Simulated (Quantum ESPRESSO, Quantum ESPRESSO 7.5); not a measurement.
## 1T-PtSe2, 2 layers, AA stacking against a metal electrode: a series in the charge of the slab

Wanted: a table for 1T-PtSe2, 2 layers, AA stacking against a metal electrode against the charge of the slab, and what can be fitted to it.

Program: Quantum ESPRESSO 7.5. Level of theory: plane-wave DFT, PBE, GBRV ultrasoft pseudopotentials (geometry by pw.x at PBE-D3(BJ), GBRV ultrasoft). Results are calculated unless marked as measured.

### Step 1. Starting point

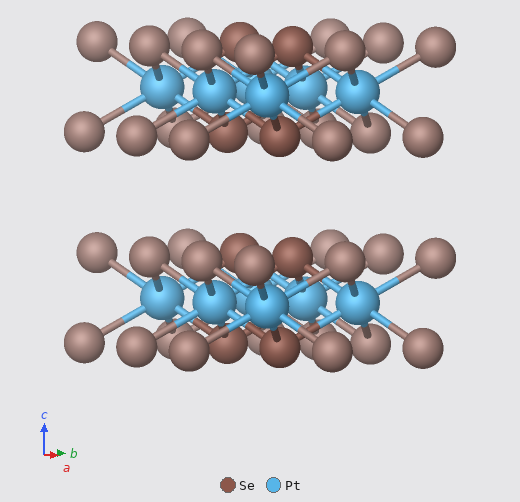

The cell as given, from the side, with the c axis up (selenium brown, platinum blue). 2×1×1 cells are drawn. Some periodic images of atoms are drawn too.

The cell holds 6 atoms: 4 Se and 2 Pt. Its edges and angles: a = 3.750 Å, b = 3.750 Å, c = 23.735 Å, α = 90.0°, β = 90.0°, γ = 120.0°. It derives from PtSe2. Vacuum lies along c.

Set-up: The slab is relaxed neutral under PBE-D3(BJ), then held. ESM with bc3: vacuum below and a metal electrode about 6 Å above the top atoms. Fermi-Dirac smearing of 0.004 Ry and a dense mesh. Charges are set per cell from the starting area.

Members 2, 3, 4.5, 6, 7 and 8 took the same steps and show in the table alone.

### Step 2. Relaxing cell and ions of the reference

What the set-up leaves free in this member is relaxed.

Input file ref.relax.in:

```
&control
  prefix = 'ref.relax'
  outdir = './out'
  pseudo_dir = './pseudo'
  nstep = 80
  forc_conv_thr = 0.0004
  calculation = 'vc-relax'
  etot_conv_thr = 1e-06
/
&system
  ibrav = 0
  nat = 6
  ntyp = 2
  ecutwfc = 50
  ecutrho = 250
  vdw_corr = 'grimme-d3'
  dftd3_version = 4
  occupations = 'smearing'
  smearing = 'fd'
  degauss = 0.004
/
&electrons
  conv_thr = 1e-09
  mixing_beta = 0.4
  electron_maxstep = 120
  mixing_mode = 'plain'
/
&ions
/
&cell
  cell_dofree = '2Dxy'
  press_conv_thr = 0.3
/
ATOMIC_SPECIES
  Se  78.9710  se_pbe_v1.uspp.F.UPF
  Pt  195.0840  pt_pbe_v1.4.uspp.F.UPF
CELL_PARAMETERS angstrom
  3.75000000000000 0.00000000000000 0.00000000000000
  -1.87500000000000 3.24759526419164 0.00000000000000
  0.00000000000000 0.00000000000000 23.73543559098793
ATOMIC_POSITIONS crystal
  Se  0.666666666700 0.333333333300 0.337048796485
  Pt  0.000000000000 0.000000000000 0.384819518594
  Se  0.333333333300 0.666666666700 0.432590240703
  Se  0.666666666700 0.333333333300 0.567409759297
  Pt  0.000000000000 0.000000000000 0.615180481406
  Se  0.333333333300 0.666666666700 0.662951203515
K_POINTS automatic
  12 12 1 0 0 0
```

Started as:

```console
$ OMP_NUM_THREADS=1 mpirun -n 4 pw.x -nk 4 -in ref.relax.in > ref.relax.out
```

The log of the run:

```text
Program PWSCF v.7.5 starts
[citation notice left out]

     Parallel version (MPI & OpenMP), running on       4 processor cores
     Number of MPI processes:                 4
     Threads/MPI process:                     1

     MPI processes distributed on     1 nodes
[...]
Current dimensions of program PWSCF are:
     Max number of different atomic species (ntypx) = 10
     Max number of k-points (npk) =  40000
     Max angular momentum in pseudopotentials (lmaxx) =  4
     Message from routine setup:
     using ibrav=0 with symmetry is DISCOURAGED, use correct ibrav instead

     K-points division:     npool     =       4
     Subspace diagonalization in iterative solution of the eigenvalue problem:
     a serial algorithm will be used

     G-vector sticks info
     --------------------
     sticks:   dense  smooth     PW     G-vecs:    dense   smooth      PW
     Sum         859     685    199               130119    93129   14839

     Using Slab Decomposition

     bravais-lattice index     =            0
     lattice parameter (alat)  =       7.0865  a.u.
     unit-cell volume          =    1950.6842 (a.u.)^3
     number of atoms/cell      =            6
     number of atomic types    =            2
     number of electrons       =        56.00
     number of Kohn-Sham states=           34
     kinetic-energy cutoff     =      50.0000  Ry
     charge density cutoff     =     250.0000  Ry
     scf convergence threshold =      1.0E-09
     mixing beta               =       0.4000
     number of iterations used =            8  plain     mixing
     energy convergence thresh.=      1.0E-06
     force convergence thresh. =      4.0E-04
     press convergence thresh. =      3.0E-01
     Exchange-correlation=  SLA  PW   PBX  PBC
                           (   1   4   3   4   0   0   0)
     nstep                     =           80

     celldm(1)=   7.086473  celldm(2)=   0.000000  celldm(3)=   0.000000
     celldm(4)=   0.000000  celldm(5)=   0.000000  celldm(6)=   0.000000

     crystal axes: (cart. coord. in units of alat)
               a(1) = (   1.000000   0.000000   0.000000 )
               a(2) = (  -0.500000   0.866025   0.000000 )
               a(3) = (   0.000000   0.000000   6.329449 )

     reciprocal axes: (cart. coord. in units 2 pi/alat)
               b(1) = (  1.000000  0.577350 -0.000000 )
               b(2) = (  0.000000  1.154701  0.000000 )
               b(3) = (  0.000000 -0.000000  0.157992 )

     PseudoPot. # 1 for Se read from file:
     ./pseudo/se_pbe_v1.uspp.F.UPF
     Pseudo is Ultrasoft + core correction, Zval =  6.0
     Generated by new atomic code, or converted to UPF format
     Using radial grid of  877 points,  6 beta functions with:
                l(1) =   0
                l(2) =   0
                l(3) =   1
                l(4) =   1
                l(5) =   2
                l(6) =   2
     Q(r) pseudized with  8 coefficients,  rinner =    1.300   1.300   1.300
                                                       1.300   1.300

     PseudoPot. # 2 for Pt read from file:
     ./pseudo/pt_pbe_v1.4.uspp.F.UPF
     Pseudo is Ultrasoft + core correction, Zval = 16.0
     Generated by new atomic code, or converted to UPF format
     Using radial grid of  985 points,  6 beta functions with:
                l(1) =   0
                l(2) =   0
                l(3) =   1
                l(4) =   1
                l(5) =   2
                l(6) =   2
     Q(r) pseudized with  8 coefficients,  rinner =    1.300   1.300   1.300
                                                       1.300   1.300

     atomic species   valence    mass     pseudopotential
     Se                6.00    78.97100     Se( 1.00)
     Pt               16.00   195.08400     Pt( 1.00)

     12 Sym. Ops., with inversion, found

   Cartesian axes

     site n.     atom                  positions (alat units)
         1        Se     tau(   1) = (   0.5000000   0.2886751   2.1333333  )
         2        Pt     tau(   2) = (   0.0000000   0.0000000   2.4356957  )
         3        Se     tau(   3) = (  -0.0000000   0.5773503   2.7380581  )
         4        Se     tau(   4) = (   0.5000000   0.2886751   3.5913914  )
         5        Pt     tau(   5) = (   0.0000000   0.0000000   3.8937538  )
         6        Se     tau(   6) = (  -0.0000000   0.5773503   4.1961162  )

     --------------------------------------------
     DFT-D3 Dispersion Correction (3-body terms):
     --------------------------------------------
       Reference C6 values for interpolation:

         atom   Coordination number   C6
         Se         0.000           427.35
         Se         0.990           427.57
         Se         1.981           421.05
         Pt         0.000           782.29
         Pt         1.919           692.72
         Pt         6.667           673.75

       Values used:

         atom   Coordination number  R0_AB[au]  C6      C8
         Se         3.897            3.332    421.05  29958.36
         Pt         6.070            3.168    673.75  70061.90
         Se         3.969            3.332    421.05  29958.36
         Se         3.969            3.332    421.05  29958.36
         Pt         6.070            3.168    673.75  70061.90
         Se         3.897            3.332    421.05  29958.36

         Molecular C6 ( Ry / a.u.^6 ) =     17931.24

     number of k points=    19  Fermi-Dirac smearing, width (Ry)=  0.0040
                       cart. coord. in units 2pi/alat
        k(    1) = (   0.0000000   0.0000000   0.0000000), wk =   0.0138889
        k(    2) = (   0.0000000   0.0962250   0.0000000), wk =   0.0833333
        k(    3) = (   0.0000000   0.1924501   0.0000000), wk =   0.0833333
        k(    4) = (   0.0000000   0.2886751   0.0000000), wk =   0.0833333
        k(    5) = (   0.0000000   0.3849002   0.0000000), wk =   0.0833333
        k(    6) = (   0.0000000   0.4811252   0.0000000), wk =   0.0833333
        k(    7) = (   0.0000000  -0.5773503   0.0000000), wk =   0.0416667
        k(    8) = (   0.0833333   0.1443376   0.0000000), wk =   0.0833333
        k(    9) = (   0.0833333   0.2405626   0.0000000), wk =   0.1666667
        k(   10) = (   0.0833333   0.3367877   0.0000000), wk =   0.1666667
[...]
k(   19) = (   0.3333333   0.5773503   0.0000000), wk =   0.0277778

     Dense  grid:   130119 G-vectors     FFT dimensions: (  36,  36, 225)

     Smooth grid:    93129 G-vectors     FFT dimensions: (  32,  32, 216)

     Estimated max dynamical RAM per process >     238.85 MB

[...]
iteration #  9     ecut=    50.00 Ry     beta= 0.40
[...]
negative rho (up, down):  3.512E-01 0.000E+00

[...]
End of self-consistent calculation

[...]
the Fermi energy is     1.6504 ev

!    total energy              =    -596.11766885 Ry
     estimated scf accuracy    <          3.8E-10 Ry
     smearing contrib. (-TS)   =      -0.00003536 Ry
     internal energy E=F+TS    =    -596.11763349 Ry

     The total energy is F=E-TS. E is the sum of the following terms:
     one-electron contribution =   -2422.81217842 Ry
     hartree contribution      =    1222.99499990 Ry
     xc contribution           =    -232.53226807 Ry
     ewald contribution        =     836.38063256 Ry
     DFT-D3 Dispersion         =      -0.14881946 Ry

     convergence has been achieved in   9 iterations

     negative rho (up, down):  3.512E-01 0.000E+00

     Forces acting on atoms (cartesian axes, Ry/au):

     atom    1 type  1   force =     0.00000000    0.00000000   -0.02046023
     atom    2 type  2   force =     0.00000000    0.00000000    0.00277027
     atom    3 type  1   force =     0.00000000    0.00000000    0.02465758
     atom    4 type  1   force =     0.00000000    0.00000000   -0.02465758
     atom    5 type  2   force =    -0.00000000    0.00000000   -0.00277027
     atom    6 type  1   force =    -0.00000000   -0.00000000    0.02046023

     Total force =     0.045482     Total SCF correction =     0.000135

     Computing stress (Cartesian axis) and pressure

     negative rho (up, down):  3.512E-01 0.000E+00
          total   stress  (Ry/bohr**3)                   (kbar)     P=       -0.10
  -0.00003421   0.00000000  -0.00000000           -5.03        0.00       -0.00
   0.00000000  -0.00003421  -0.00000000            0.00       -5.03       -0.00
  -0.00000000  -0.00000000   0.00006648           -0.00       -0.00        9.78

     Energy error            =      1.4E-02 Ry
     Gradient error          =      2.5E-02 Ry/Bohr
     Cell gradient error     =      5.0E+00 kbar

     number of scf cycles    =   3
     number of bfgs steps    =   2

     enthalpy           old  =    -596.1038871242 Ry
     enthalpy           new  =    -596.1176688467 Ry

     CASE: enthalpy          _new < enthalpy          _old

     new trust radius        =       0.0680186027 bohr
     new conv_thr            =       0.0000000006 Ry

     new unit-cell volume =   2003.25686 a.u.^3 (   296.85204 Ang^3 )
     density =      3.94953 g/cm^3

CELL_PARAMETERS (angstrom)
   3.800196908  -0.000000000   0.000000000
  -1.900098454   3.291067061   0.000000000
   0.000000000   0.000000000  23.735435591

ATOMIC_POSITIONS (crystal)
Se               0.6666666667        0.3333333333        0.3319330563
Pt               0.0000000000        0.0000000000        0.3852593010
Se               0.3333333333        0.6666666667        0.4380171369
Se               0.6666666667        0.3333333333        0.5619828631
Pt              -0.0000000000       -0.0000000000        0.6147406990
Se               0.3333333333        0.6666666667        0.6680669437

[...]
NEW-OLD atomic charge density approx. for the potential
     New effective cutoffs (rho, wfc):  249.47   49.97

     negative rho (up, down):  3.502E-01 0.000E+00

     total cpu time spent up to now is      164.6 secs

     per-process dynamical memory:   165.6 Mb

[...]
!    total energy              =    -596.12139399 Ry
[...]
Total force =     0.015247     Total SCF correction =     0.000023
[...]
number of bfgs steps    =   3
[...]
new trust radius        =       0.0427888549 bohr
[...]
!    total energy              =    -596.12313187 Ry
[...]
Total force =     0.005565     Total SCF correction =     0.000023
[...]
number of bfgs steps    =   4
[...]
new trust radius        =       0.0470677404 bohr
[...]
!    total energy              =    -596.12513603 Ry
[...]
Total force =     0.008926     Total SCF correction =     0.000023
[...]
number of bfgs steps    =   5
[...]
new trust radius        =       0.0706016106 bohr
[...]
!    total energy              =    -596.12967455 Ry
[...]
Total force =     0.013591     Total SCF correction =     0.000024
[...]
number of bfgs steps    =  17
[...]
new trust radius        =       0.1661955766 bohr
[...]
Self-consistent Calculation

     iteration #  1     ecut=    50.00 Ry     beta= 0.40
     Davidson diagonalization with overlap
     c_bands:  1 eigenvalues not converged
     ethr =  1.00E-06,  avg # of iterations = 13.8

     negative rho (up, down):  3.451E-01 0.000E+00

     total cpu time spent up to now is      949.6 secs

     total energy              =    -596.10722885 Ry
     estimated scf accuracy    <       0.05358743 Ry

[...]
iteration # 11     ecut=    50.00 Ry     beta= 0.40
[...]
negative rho (up, down):  3.450E-01 0.000E+00

[...]
End of self-consistent calculation

          k = 0.0000 0.0000 0.0000 ( 11495 PWs)   bands (ev):

   -51.7789 -51.7789 -51.7789 -51.7789 -51.7026 -51.7026 -13.4373 -12.9913
   -11.5740 -10.9749  -4.6748  -4.2514  -4.2514  -4.2126  -4.2126  -3.6648
    -1.9180  -1.9180  -1.8977  -1.8977  -0.5863  -0.1658  -0.0155   0.6719
     0.6719   0.9645   0.9645   1.6369   3.6285   3.6285   4.1344   4.1344
     5.6254   5.8522

          k = 0.0000 0.0965 0.0000 ( 11513 PWs)   bands (ev):

   -51.7796 -51.7796 -51.7791 -51.7791 -51.7025 -51.7025 -13.3628 -12.9178
   -11.5665 -10.9967  -4.6493  -4.2554  -4.2086  -4.1939  -4.1632  -3.5805
    -2.0401  -1.9948  -1.9853  -1.9488  -0.6624  -0.5042  -0.0187   0.6092
     0.6726   0.8744   0.9731   1.8881   3.2015   3.4972   3.6479   4.0497
     5.8610   6.0893

          k = 0.0000 0.1930 0.0000 ( 11610 PWs)   bands (ev):

   -51.7817 -51.7817 -51.7796 -51.7796 -51.7022 -51.7022 -13.1480 -12.7075
   -11.5464 -11.0587  -4.6249  -4.2259  -4.0939  -4.0504  -4.0303  -3.4141
    -2.4712  -2.3401  -2.1244  -2.0568  -1.0730  -0.9766   0.1628   0.5724
     0.5876   0.8174   0.9182   1.5636   2.7479   3.0478   3.2687   3.8878
     6.2973   6.4332

          k = 0.0000 0.2895 0.0000 ( 11618 PWs)   bands (ev):

   -51.7845 -51.7845 -51.7803 -51.7803 -51.7018 -51.7018 -12.8213 -12.3940
   -11.5187 -11.1508  -4.6212  -4.1727  -3.9537  -3.8628  -3.7588  -3.5482
    -3.0414  -2.6738  -2.2064  -2.1110  -1.3395  -1.2319   0.0645   0.2564
     0.2948   0.5502   0.6532   1.1902   2.1493   3.1592   3.2354   3.8299
     6.2952   6.7504

          k = 0.0000 0.3860 0.0000 ( 11628 PWs)   bands (ev):

   -51.7873 -51.7873 -51.7810 -51.7810 -51.7014 -51.7014 -12.4377 -12.0421
   -11.4894 -11.2584  -4.7756  -4.4103  -3.9992  -3.8554  -3.7339  -3.4462
    -3.1046  -2.5279  -2.1108  -1.9963  -1.4576  -1.2648  -0.7116  -0.2281
    -0.1862  -0.0071   0.1679   0.9332   2.4046   3.1817   3.3419   3.9041
     6.1359   6.3082

          k = 0.0000 0.4825 0.0000 ( 11646 PWs)   bands (ev):

   -51.7893 -51.7893 -51.7815 -51.7815 -51.7011 -51.7011 -12.0896 -11.7548
   -11.4688 -11.3607  -5.1907  -4.9322  -3.8467  -3.8230  -3.6793  -3.1174
    -2.8419  -2.4049  -1.7992  -1.6809  -1.5048  -1.2291  -1.1103  -0.9631
    -0.7501  -0.4785  -0.4073   0.4887   2.8503   3.2392   3.4748   4.0067
     5.9525   6.1851

[...]
the Fermi energy is     2.0192 ev

!    total energy              =    -596.13010761 Ry
     estimated scf accuracy    <          1.4E-10 Ry
     smearing contrib. (-TS)   =      -0.00031333 Ry
     internal energy E=F+TS    =    -596.129
[key lines of the parts left out:]
convergence has been achieved in  11 iterations
```

The job ended after 21 min (4 MPI ranks of Arm Neoverse V1, shared host; peak memory 1.1 GiB; 84 min of CPU time).

Step by step (22 of 24):

```csv
step,energy less that of the first step (eV),largest force (eV/Å),volume (Å³)
1,0.0000,2.1474,289.06
2,-0.3875,1.3357,293.57
3,-0.5750,0.6340,296.58
4,-0.6257,0.2412,296.85
5,-0.6494,0.0744,295.30
6,-0.6766,0.1472,292.19
8,-0.7125,0.1125,283.59
9,-0.7136,0.0631,283.33
10,-0.7140,0.0470,283.44
11,-0.7145,0.0697,283.57
12,-0.7151,0.0861,283.68
13,-0.7162,0.1034,283.83
14,-0.7180,0.1225,284.03
15,-0.7208,0.1439,284.30
16,-0.7250,0.1681,284.67
17,-0.7309,0.1932,285.22
19,-0.7443,0.1781,287.40
20,-0.7460,0.1399,287.49
21,-0.7482,0.0584,287.32
22,-0.7488,0.0037,286.95
23,-0.7488,0.0014,286.97
24,-0.7485,0.0012,286.97
```

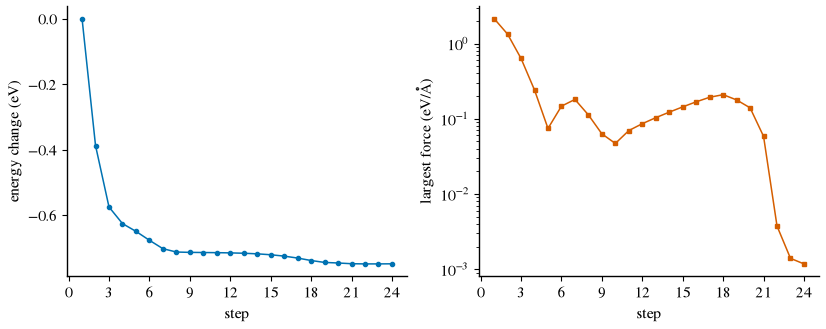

Energy and largest force along the relaxation.

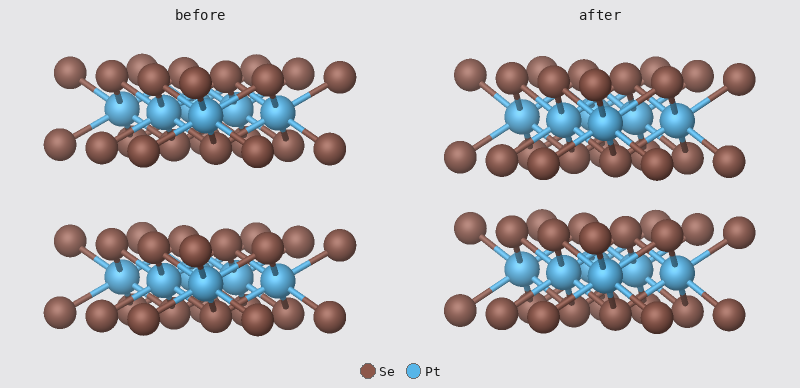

The structure before and after the relaxation, drawn at the same scale.

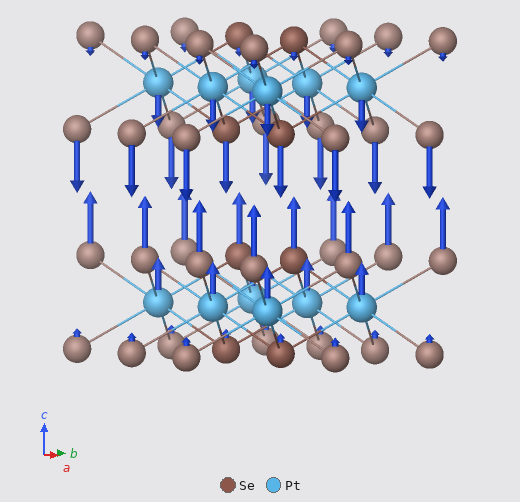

Displacements in the relaxation, exaggerated, measured against the changing cell; the longest in the cell stands for 0.41 Å. 2×1×1 cells are drawn. Some periodic images of atoms are drawn too.

```csv
cell as run,before,after,change
a (Å),3.750,3.736,-0.4 %
b (Å),3.750,3.736,-0.4 %
```

The atoms that moved most (Å, along periodic axes as changes of fractional coordinates times the final cell, across vacuum about the mean position):

```csv
atom,dx,dy,dz,length
Se3,0.000,0.000,0.410,0.410
Se4,0.000,0.000,-0.410,0.410
Pt5,0.000,0.000,-0.256,0.256
Pt2,0.000,0.000,0.256,0.256
Se1,0.000,0.000,0.070,0.070
Se6,0.000,0.000,-0.070,0.070
```

The relaxed structure:

```xyz
6
Lattice="3.7364 0.0000 0.0000 -1.8682 3.2358 0.0000 0.0000 0.0000 23.7354" Properties=species:S:1:pos:R:3
Se    1.8682    1.0786    8.0705
Pt    0.0000    0.0000    9.3898
Se    0.0000    2.1572   10.6773
Se    1.8682    1.0786   13.0582
Pt    0.0000    0.0000   14.3456
Se    0.0000    2.1572   15.6650
```

 The last row is no step: it is a fresh SCF in the final cell with a new plane-wave basis, +0 meV from the row before.

This step gave:

- free energy: -8110.7675 eV
- energy at zero smearing: -8110.7653 eV
- Fermi energy: 2.016 eV

(Part 1 of 3 ends here.)

[Logs are printed without paths, hosts, clocks, repeated set-up lines and the standing remarks that a program may print on its own settings, such as how far it seeks lower states.]

[Hosts, paths, dates, database ids (printed as entryN), source tags and the programs' standing remarks are cut or masked in the printed files.]

[Maps of the electrostatic potential energy from the unnamed code leave out the sawtooth potential of an applied field or a dipole correction, so their vacuum need not be flat; planar profiles and work functions include it.]
